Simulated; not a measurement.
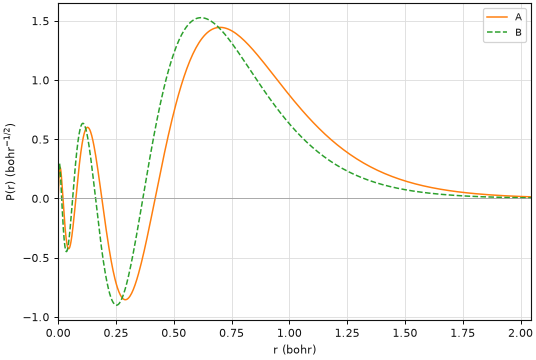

Np¹⁴⁺ (Z = 93, 79 electrons) in [Xe] 4f14 5d10 6s1 was computed at two levels of relativity: the non-relativistic run; the scalar-relativistic run. Computed with the in-house radial solver. Models: non-relativistic Kohn-Sham, PBEsol, spin-unpolarised, spherical densities, point nucleus and scalar-relativistic Kohn-Sham, PBEsol, spin-unpolarised, spherical densities, point nucleus.

The plot shows P(r) = r R(r) of the 5s orbital in both runs (large components where relativistic).

### Which curve belongs to which run?

A is the non-relativistic run (⟨r⟩ = 0.731 bohr, eigenvalue −473.3 eV); B is the scalar-relativistic run (⟨r⟩ = 0.647 bohr, eigenvalue −553.9 eV). Relativity contracts s and p1/2 orbitals.

Run times: of two timed runs behind this, the shorter needed 0.12 s of wall time and the longer 0.17 s, on one thread (processor not recorded).
